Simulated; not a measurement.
**Nudged elastic band of AlH₂ClF (part 1 of 2)**

System: AlH₂ClF, multiplicity 2.
Method: UKS PBE-D4/6-31G*.

The run did not end well. It belongs to a series of runs on one base structure; here: band between the two ends.

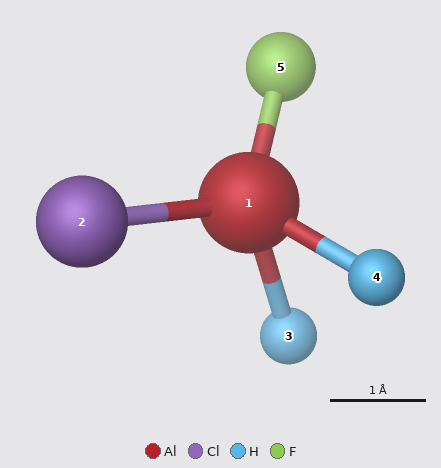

**Figure 1.** The structure as given in the input (ball-and-stick view, seen at a tilt; atoms are numbered from 1 in the order of the input). Sticks mark near contacts. Bond lengths as drawn: Al–Cl 2.11 Å, Al–F 1.66 Å and Al–H 1.70 Å.

## Outcome

| quantity | value |
| --- | --- |
| outcome | not converged |
| barrier, forward (band not converged) | 0.462 eV |
| barrier, backward | 0.462 eV |
| hardware | 1 thread of Arm Neoverse V1, 24 GiB of memory available, shared host |
| wall time | 12 min |
| peak memory | 0.14 GiB |

The run did not converge: “NEB band did not converge after 60 iterations: max|band force component| = 2.56e-1 eV/Å (threshold 5.0e-2); raise `neb.max_iterations` in a new run, which can start from the last band evaluated (`neb.initial_path`, with `crystal.atoms` and `neb.final_atoms` set to its first and last images), add images, or start from endpoints closer to local minima …” Its last values are not results.

## Input file
```yaml
crystal:
  periodic: [false, false, false]
  atoms:
    - { symbol: Al, position_ang: [-0.038967, -0.03717, 1.240422] }
    - { symbol: Cl, position_ang: [1.8083, 0.686728, 1.950393] }
    - { symbol: H, position_ang: [0.074436, -0.870753, -0.231646] }
    - { symbol: H, position_ang: [-0.667523, 0.853726, -0.058327] }
    - { symbol: F, position_ang: [-1.176246, -0.632531, 2.299159] }
magnetization:
  spin_polarized: true
  initial_magnetization: 1
basis:
  gaussian: { orbitals: "6-31G*" }
hamiltonian:
  xc: pbe
  dispersion: d4
neb:
  order_check: false
  images: 5
  f_tol: 0.05
  max_iterations: 60
  final_atoms:
    - { symbol: Al, position_ang: [-0.03910368, -0.036645, 1.24127444] }
    - { symbol: Cl, position_ang: [1.80872181, 0.68695728, 1.95078222] }
    - { symbol: H, position_ang: [-0.66674264, 0.85123805, -0.06007949] }
    - { symbol: H, position_ang: [0.07358622, -0.86906943, -0.23147562] }
    - { symbol: F, position_ang: [-1.17646171, -0.63248091, 2.29949944] }
  initial_path:
    images:
      - { positions_ang: [[-0.038967, -0.03717, 1.240422], [1.8083, 0.686728, 1.950393], [0.074436, -0.870753, -0.231646], [-0.667523, 0.853726, -0.058327], [-1.176246, -0.632531, 2.299159]] }
      - { positions_ang: [[-0.02281663, 0.01120426, 0.82883521], [1.20115606, 0.40799431, 2.12431576], [0.23238422, -0.92945091, -0.45249482], [-0.61671077, 1.04404447, -0.25421536], [-0.79401287, -0.53379213, 2.95356021]] }
      - { positions_ang: [[-0.00666627, 0.05957851, 0.41724843], [0.59401211, 0.12926062, 2.29823852], [0.39033244, -0.98814881, -0.67334364], [-0.56589854, 1.23436294, -0.45010372], [-0.41177975, -0.43505326, 3.60796142]] }
      - { positions_ang: [[0.0094841, 0.10795277, 0.00566164], [-0.01313183, -0.14947306, 2.47216128], [0.54828066, -1.04684672, -0.89419247], [-0.51508631, 1.42468141, -0.64599208], [-0.02954662, -0.33631439, 4.26236263]] }
      - { positions_ang: [[-0.00671183, 0.05975351, 0.41753258], [0.59415272, 0.12933705, 2.29836826], [0.14327289, -0.4141518, -0.61615481], [-0.31886213, 0.6600978, -0.50781993], [-0.41185165, -0.43503657, 3.6080749]] }
      - { positions_ang: [[-0.02290775, 0.01155426, 0.82940351], [1.20143726, 0.40814717, 2.12457524], [-0.26173487, 0.21854313, -0.33811715], [-0.12263795, -0.10448581, -0.36964777], [-0.79415668, -0.53375874, 2.95378717]] }
      - { positions_ang: [[-0.03910368, -0.036645, 1.24127444], [1.80872181, 0.68695728, 1.95078222], [-0.66674264, 0.85123805, -0.06007949], [0.07358622, -0.86906943, -0.23147562], [-1.17646171, -0.63248091, 2.29949944]] }
```

Launch command:
```bash
dft run input.yaml --threads 1 --pin off --max-ram 2048MiB --backend cpu --events-out ev --progress --plain --runs-dir out
```

## What the program printed
```
Engine: dft, aarch64-unknown-linux-gnu
Functional definition: PBE
  parameter kappa = 0.804
  parameter beta = 0.06672455060314922
  exchange = pbe_x(kappa = kappa, mu = beta*pi^2/3)
  correlation = pbe_c(beta = beta)
651 factors; their error is unknown
mean field evaluation 1: about -21855.4577 eV, gradient 2.6e1 eV
mean field evaluation 2: about -21826.2040 eV, gradient 8.7e1 eV
mean field evaluation 4: about -21857.6407 eV, gradient 4.5e0 eV
mean field evaluation 8: about -21857.7541 eV, gradient 8.9e-2 eV
mean field evaluation 16: about -21857.7541 eV, gradient 4.8e-5 eV
mean field -21857.75413473 eV, -803.2576487334 hartree, gradient 4.8e-5 eV, S^2 0.754215; 0 other end points of the search recorded, 0 dependent functions left out
the calculation of the forces begins
reference -21857.75417933 eV, -803.2576503724 hartree; 21, 20 occupied and 36, 37 virtual orbitals, 651 factors
651 factors; their error is unknown
mean field evaluation 32: about -21857.7541 eV, gradient 7.7e-6 eV
mean field -21857.75414787 eV, -803.2576492164 hartree, gradient 7.7e-6 eV, S^2 0.754196; 0 other end points of the search recorded, 0 dependent functions left out
[... from here on the field's lines of each further geometry are left out, up to the last ...]
NEB iter   1: max|band force component| = 3.774e1 eV/Å  barrier→ = 19.2167 eV  barrier← = 19.2167 eV  Δτ_max = 0.2000 Å  (607 SCF iters)
NEB iter   2: max|band force component| = 1.580e1 eV/Å  barrier→ = 14.3509 eV  barrier← = 14.3509 eV  Δτ_max = 0.2000 Å  (233 SCF iters)
NEB iter   3: max|band force component| = 1.132e1 eV/Å  barrier→ = 9.4362 eV  barrier← = 9.4362 eV  Δτ_max = 0.2000 Å  (218 SCF iters)
NEB iter   4: max|band force component| = 8.585e0 eV/Å  barrier→ = 5.1955 eV  barrier← = 5.1955 eV  Δτ_max = 0.2000 Å  (179 SCF iters)
NEB iter   5: max|band force component| = 6.614e0 eV/Å  barrier→ = 4.0748 eV  barrier← = 4.0748 eV  Δτ_max = 0.2000 Å  (175 SCF iters)
NEB iter   6: max|band force component| = 6.738e0 eV/Å  barrier→ = 3.3135 eV  barrier← = 3.3135 eV  Δτ_max = 0.2000 Å  (199 SCF iters)
NEB iter   7: max|band force component| = 2.739e0 eV/Å  barrier→ = 3.2790 eV  barrier← = 3.2790 eV  Δτ_max = 0.2000 Å  (171 SCF iters)
NEB iter   8: max|band force component| = 1.654e0 eV/Å  barrier→ = 3.2385 eV  barrier← = 3.2385 eV  Δτ_max = 0.1014 Å  (192 SCF iters)
NEB iter   9: max|band force component| = 1.484e0 eV/Å  barrier→ = 3.2328 eV  barrier← = 3.2328 eV  Δτ_max = 0.1018 Å  (205 SCF iters)
NEB iter  10: max|band force component| = 2.206e0 eV/Å  barrier→ = 3.2259 eV  barrier← = 3.2259 eV  Δτ_max = 0.1015 Å  (169 SCF iters)
NEB iter  11: max|band force component| = 1.208e0 eV/Å  barrier→ = 3.2197 eV  barrier← = 3.2197 eV  Δτ_max = 0.2000 Å  (170 SCF iters)
NEB iter  12: max|band force component| = 1.398e0 eV/Å  barrier→ = 3.3139 eV  barrier← = 3.3139 eV  Δτ_max = 0.1951 Å  (185 SCF iters)
NEB iter  13: max|band force component| = 1.818e0 eV/Å  barrier→ = 3.4490 eV  barrier← = 3.4490 eV  Δτ_max = 0.0996 Å  (180 SCF iters)
NEB iter  14: max|band force component| = 1.988e0 eV/Å  barrier→ = 3.4995 eV  barrier← = 3.4995 eV  Δτ_max = 0.0997 Å  (165 SCF iters)
NEB iter  15: max|band force component| = 1.804e0 eV/Å  barrier→ = 3.5404 eV  barrier← = 3.5404 eV  Δτ_max = 0.2000 Å  (168 SCF iters)
NEB iter  16: max|band force component| = 2.191e0 eV/Å  barrier→ = 3.6548 eV  barrier← = 3.6548 eV  Δτ_max = 0.2000 Å  (202 SCF iters)
NEB iter  17: max|band force component| = 2.580e0 eV/Å  barrier→ = 3.8322 eV  barrier← = 3.8322 eV  Δτ_max = 0.2000 Å  (196 SCF iters)
NEB iter  18: max|band force component| = 2.742e0 eV/Å  barrier→ = 3.8936 eV  barrier← = 3.8936 eV  Δτ_max = 0.2000 Å  (203 SCF iters)
NEB iter  19: max|band force component| = 4.582e0 eV/Å  barrier→ = 3.4171 eV  barrier← = 3.4171 eV  Δτ_max = 0.1808 Å  (183 SCF iters)
NEB iter  20: max|band force component| = 5.174e0 eV/Å  barrier→ = 2.7107 eV  barrier← = 2.7107 eV  Δτ_max = 0.1992 Å  (173 SCF iters)
NEB iter  21: max|band force component| = 5.400e0 eV/Å  barrier→ = 1.5999 eV  barrier← = 1.5999 eV  Δτ_max = 0.2000 Å  (161 SCF iters)
NEB iter  22: max|band force component| = 3.048e0 eV/Å  barrier→ = 0.6624 eV  barrier← = 0.6625 eV  Δτ_max = 0.1870 Å  (147 SCF iters)
NEB iter  23: max|band force component| = 5.074e0 eV/Å  barrier→ = 0.8324 eV  barrier← = 0.8324 eV  Δτ_max = 0.0932 Å  (145 SCF iters)
NEB iter  24: max|band force component| = 1.619e0 eV/Å  barrier→ = 0.4856 eV  barrier← = 0.4856 eV  Δτ_max = 0.1896 Å  (144 SCF iters)
NEB iter  25: max|band force component| = 1.538e0 eV/Å  barrier→ = 0.4318 eV  barrier← = 0.4318 eV  Δτ_max = 0.1964 Å  (156 SCF iters)
NEB iter  26: max|band force component| = 8.207e0 eV/Å  barrier→ = 0.4561 eV  barrier← = 0.4561 eV  Δτ_max = 0.0828 Å  (151 SCF iters)
NEB iter  27: max|band force component| = 7.096e0 eV/Å  barrier→ = 0.2072 eV  barrier← = 0.2072 eV  Δτ_max = 0.1933 Å  (145 SCF iters)
NEB iter  28: max|band force component| = 2.094e0 eV/Å  barrier→ = 0.2176 eV  barrier← = 0.2176 eV  Δτ_max = 0.1865 Å  (144 SCF iters)
NEB iter  29: max|band force component| = 2.218e0 eV/Å  barrier→ = 0.2368 eV  barrier← = 0.2369 eV  Δτ_max = 0.1041 Å  (145 SCF iters)
NEB iter  30: max|band force component| = 7.425e-1 eV/Å  barrier→ = 0.2422 eV  barrier← = 0.2422 eV  Δτ_max = 0.1920 Å  (143 SCF iters)
NEB iter  31: max|band force component| = 9.469e-1 eV/Å  barrier→ = 0.2698 eV  barrier← = 0.2698 eV  Δτ_max = 0.0991 Å  (143 SCF iters)
NEB iter  32: max|band force component| = 3.689e-1 eV/Å  barrier→ = 0.2555 eV  barrier← = 0.2556 eV  CI = image 1  Δτ_max = 0.2000 Å  (143 SCF iters)
NEB iter  33: max|band force component| = 6.534e-1 eV/Å  barrier→ = 0.5120 eV  barrier← = 0.5120 eV  CI = image 1  Δτ_max = 0.1019 Å  (149 SCF iters)
NEB iter  34: max|band force component| = 9.515e-1 eV/Å  barrier→ = 0.5500 eV  barrier← = 0.5500 eV  CI = image 1  Δτ_max = 0.0505 Å  (142 SCF iters)
NEB iter  35: max|band force component| = 5.098e-1 eV/Å  barrier→ = 0.5533 eV  barrier← = 0.5533 eV  CI = image 1  Δτ_max = 0.0976 Å  (145 SCF iters)
NEB iter  36: max|band force component| = 3.937e-1 eV/Å  barrier→ = 0.5604 eV  barrier← = 0.5604 eV  CI = image 1  Δτ_max = 0.1913 Å  (146 SCF iters)
NEB iter  37: max|band force component| = 2.349e-1 eV/Å  barrier→ = 0.5810 eV  barrier← = 0.5810 eV  CI = image 1  Δτ_max = 0.1929 Å  (148 SCF iters)
NEB iter  38: max|band force component| = 2.545e-1 eV/Å  barrier→ = 0.5847 eV  barrier← = 0.5847 eV  CI = image 1  Δτ_max = 0.1017 Å  (144 SCF iters)
NEB iter  39: max|band force component| = 3.997e-1 eV/Å  barrier→ = 0.5745 eV  barrier← = 0.5745 eV  CI = image 1  Δτ_max = 0.0503 Å  (147 SCF iters)
NEB iter  40: max|band force component| = 3.101e-1 eV/Å  barrier→ = 0.5920 eV  barrier← = 0.5920 eV  CI = image 1  Δτ_max = 0.1013 Å  (136 SCF iters)
NEB iter  41: max|band force component| = 5.064e-1 eV/Å  barrier→ = 0.5575 eV  barrier← = 0.5575 eV  CI = image 1  Δτ_max = 0.0499 Å  (138 SCF iters)
NEB iter  42: max|band force component| = 3.865e-1 eV/Å  barrier→ = 0.5702 eV  barrier← = 0.5702 eV  CI = image 1  Δτ_max = 0.0497 Å  (140 SCF iters)
NEB iter  43: max|band force component| = 4.855e-1 eV/Å  barrier→ = 0.5503 eV  barrier← = 0.5503 eV  CI = image 1  Δτ_max = 0.0252 Å  (141 SCF iters)
NEB iter  44: max|band force component| = 3.916e-1 eV/Å  barrier→ = 0.5589 eV  barrier← = 0.5589 eV  CI = image 1  Δτ_max = 0.0508 Å  (134 SCF iters)
NEB iter  45: max|band force component| = 2.505e-1 eV/Å  barrier→ = 0.5723 eV  barrier← = 0.5724 eV  CI = image 1  Δτ_max = 0.1013 Å  (142 SCF iters)
NEB iter  46: max|band force component| = 3.074e-1 eV/Å  barrier→ = 0.5854 eV  barrier← = 0.5854 eV  CI = image 1  Δτ_max = 0.0502 Å  (144 SCF iters)
NEB iter  47: max|band force component| = 1.891e-1 eV/Å  barrier→ = 0.5857 eV  barrier← = 0.5857 eV  CI = image 1  Δτ_max = 0.0494 Å  (141 SCF iters)
NEB iter  48: max|band force component| = 1.068e-1 eV/Å  barrier→ = 0.5846 eV  barrier← = 0.5846 eV  CI = image 1  Δτ_max = 0.0369 Å  (137 SCF iters)
NEB iter  49: max|band force component| = 1.235e-1 eV/Å  barrier→ = 0.5820 eV  barrier← = 0.5820 eV  CI = image 1  Δτ_max = 0.0498 Å  (137 SCF iters)
NEB iter  50: max|band force component| = 1.311e-1 eV/Å  barrier→ = 0.5777 eV  barrier← = 0.5777 eV  CI = image 1  Δτ_max = 0.0250 Å  (128 SCF iters)
NEB iter  51: max|band force component| = 1.307e-1 eV/Å  barrier→ = 0.5733 eV  barrier← = 0.5733 eV  CI = image 1  Δτ_max = 0.0507 Å  (140 SCF iters)
NEB iter  52: max|band force component| = 1.518e-1 eV/Å  barrier→ = 0.5628 eV  barrier← = 0.5628 eV  CI = image 1  Δτ_max = 0.0507 Å  (144 SCF iters)
NEB iter  53: max|band force component| = 2.423e-1 eV/Å  barrier→ = 0.5507 eV  barrier← = 0.5507 eV  CI = image 1  Δτ_max = 0.0504 Å  (145 SCF iters)
NEB iter  54: max|band force component| = 3.313e-1 eV/Å  barrier→ = 0.5420 eV  barrier← = 0.5420 eV  CI = image 1  Δτ_max = 0.1019 Å  (144 SCF iters)
NEB iter  55: max|band force component| = 2.157e-1 eV/Å  barrier→ = 0.5399 eV  barrier← = 0.5399 eV  CI = image 1  Δτ_max = 0.1003 Å  (143 SCF iters)
NEB iter  56: max|band force component| = 1.915e-1 eV/Å  barrier→ = 0.5142 eV  barrier← = 0.5142 eV  CI = image 1  Δτ_max = 0.0995 Å  (143 SCF iters)
NEB iter  57: max|band force component| = 1.704e-1 eV/Å  barrier→ = 0.4920 eV  barrier← = 0.4920 eV  CI = image 1  Δτ_max = 0.0994 Å  (140 SCF iters)
NEB iter  58: max|band force component| = 1.609e-1 eV/Å  barrier→ = 0.4747 eV  barrier← = 0.4747 eV  CI = image 1  Δτ_max = 0.1976 Å  (140 SCF iters)
```
